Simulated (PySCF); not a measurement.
**NMR shielding calculation of C3H8GeO2**

C3H8GeO2, computed with GIAO revPBE/pcSseg-1 NMR shielding, non-relativistic, IEF-PCM chloroform (PySCF 2.14.0).

The geometry comes from this level: GFN2-xTB. It belongs to a series of runs on one base structure; here: solvent chloroform; revPBE/pcSseg-1. Figures and captions count atoms from 1; the log counts them from 0 in places.

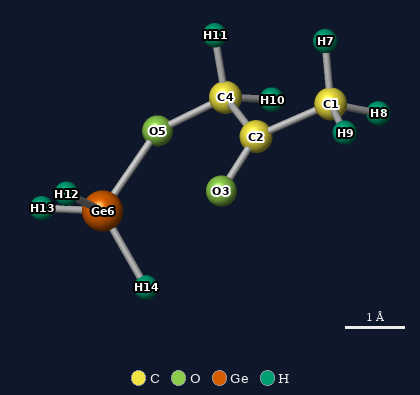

The structure (ball-and-stick view, seen at a tilt; atoms are numbered from 1 in the order of the input). Sticks mark near contacts.

## Summary

| quantity | value |
| --- | --- |
| outcome | converged |
| total energy | −2346.100085 hartree |
| HOMO | −6.01 eV |
| LUMO | −1.75 eV |
| dipole moment | 3.99 D |
| isotropic shielding, C | −33.8 to 155.5 ppm |
| isotropic shielding, O | −241.7 to 334.0 ppm |
| isotropic shielding, Ge | 1348.2 ppm |
| isotropic shielding, H | 26.2 to 29.7 ppm |
| hardware | 1 CPU thread, shared host |
| wall time | 60 s |
| peak memory | 0.75 GiB |

## Notes

Settings chosen away from the usual ones: solvent chloroform; revPBE/pcSseg-1. Spin–orbit coupling is left out, which matters for the heavy atoms.

## The input
```
{"job": {"kind": "nmr", "xc": "revPBE", "basis": "pcSseg-1", "solvent": "chloroform", "pop": true}, "charge": 0, "multiplicity": 1}
C     -2.242211     0.583826    -0.116765
C     -0.753536     0.557361     0.075802
O     -0.152232     1.390989     0.706469
C     -0.017581    -0.589624    -0.578329
O      1.354303    -0.549437    -0.398362
Ge     2.324932     0.637157     0.513053
H     -2.677776    -0.364886     0.187161
H     -2.468891     0.733694    -1.170499
H     -2.679314     1.392859     0.462553
H     -0.247493    -0.578355    -1.653953
H     -0.416581    -1.528246    -0.165569
H      2.044198     0.618704     1.985616
H      3.634287    -0.036231     0.217363
H      2.297218     2.011741    -0.086706
```

The first line tells a small driver script what to run in PySCF; the rest is the geometry in Å.

Launched with:
```bash
OMP_NUM_THREADS=1 python <driver script> task.json out
```

## What the program printed
```
coarse grid: 53096 points
cycle   1  E = -2345.8222744282  dE =  1.036e-01  |g| = 1.518e+00  |ddm| = 3.453e+00
cycle   2  E = -2344.5678104683  dE =  1.254e+00  |g| = 2.924e+00  |ddm| = 3.677e+00
cycle   3  E = -2346.0190123627  dE = -1.451e+00  |g| = 6.710e-01  |ddm| = 3.234e+00
cycle   4  E = -2346.0952998355  dE = -7.629e-02  |g| = 1.726e-01  |ddm| = 4.987e-01
cycle   5  E = -2346.0968354433  dE = -1.536e-03  |g| = 1.315e-01  |ddm| = 2.122e-01
cycle   6  E = -2346.0999876123  dE = -3.152e-03  |g| = 2.192e-02  |ddm| = 1.119e-01
cycle   7  E = -2346.1000776179  dE = -9.001e-05  |g| = 3.458e-03  |ddm| = 2.432e-02
cycle   8  E = -2346.1000803690  dE = -2.751e-06  |g| = 8.570e-04  |ddm| = 4.113e-03
final grid: 112056 points
cycle   9  E = -2346.1000844302  dE =  1.699e-07  |g| = 1.324e-03  |ddm| = 2.195e-03
cycle  10  E = -2346.1000834780  dE =  9.522e-07  |g| = 2.576e-03  |ddm| = 2.617e-03
cycle  11  E = -2346.1000847380  dE = -1.260e-06  |g| = 5.625e-04  |ddm| = 1.893e-03
cycle  12  E = -2346.1000848014  dE = -6.340e-08  |g| = 6.374e-05  |ddm| = 4.399e-04
cycle  13  E = -2346.1000848020  dE = -6.357e-10  |g| = 1.950e-05  |ddm| = 6.072e-05
```

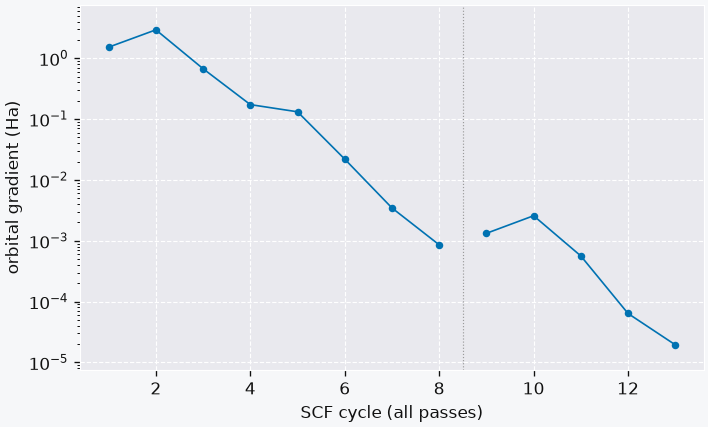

Convergence of the self-consistent field: orbital gradient against the SCF cycle. The dotted line marks the change from a coarse to the final integration grid. The first 8 cycles use a coarse grid, the final grid takes over at cycle 9, and the field converges after 13 cycles in all.

```
converged SCF energy = -2346.1000848020

GIAO shielding tensors (ppm)
atom      isotropic    diamagn.    paramagn.     s11        s22        s33       span
  0 C      155.507     251.357     -95.850    135.010    141.006    190.503     55.493
  1 C      -33.756     254.496    -288.252   -108.058    -85.586     92.375    200.433
  2 O     -241.656     403.740    -645.396   -725.285   -350.335    350.652   1075.937
  3 C      109.094     249.999    -140.905     76.246     99.486    151.550     75.304
  4 O      333.959     401.519     -67.560    278.130    337.746    386.001    107.871
  5 Ge    1348.150    2754.695   -1406.545   1220.141   1246.309   1578.001    357.860
  6 H       29.353      29.520      -0.168     26.063     28.949     33.045      6.982
  7 H       29.374      28.933       0.441     26.198     28.517     33.409      7.211
  8 H       29.740      28.683       1.058     26.400     28.230     34.591      8.191
  9 H       26.757      30.708      -3.952     21.730     25.913     32.627     10.896
 10 H       26.819      31.052      -4.233     21.730     26.025     32.702     10.972
 11 H       26.198      29.596      -3.398     20.019     22.145     36.429     16.410
 12 H       27.064      29.057      -1.993     19.658     23.154     38.380     18.722
 13 H       26.193      29.419      -3.227     19.968     22.184     36.426     16.458
```

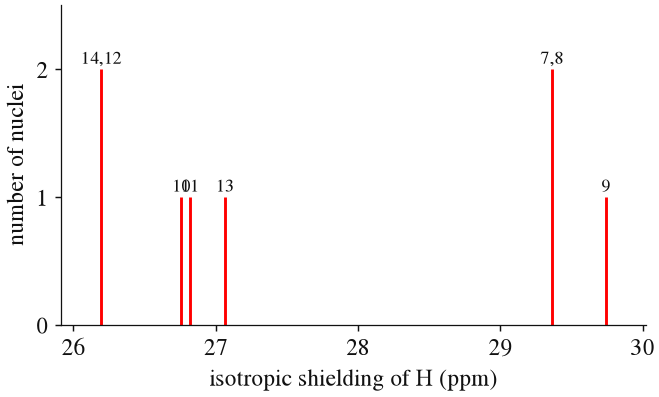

Isotropic shieldings of the hydrogen nuclei in this fixed geometry, labelled by atom number; shielding grows to the right, so chemical shift grows to the left. The least shielded is H14 (26.2 ppm), the most shielded H9 (29.7 ppm).

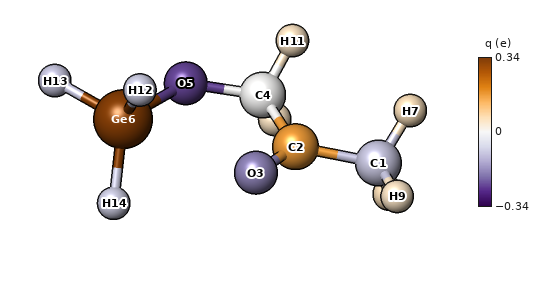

Hirshfeld charges, as the colour of each atom (ball-and-stick view, seen at a tilt; atoms are numbered from 1 in the order of the input). By element: C −0.10 to +0.17, O −0.24 to −0.18, Ge +0.33 and H −0.09 to +0.06 e.

Hardware: one thread of Intel Xeon at 2.5 GHz. The machine was shared with other jobs.
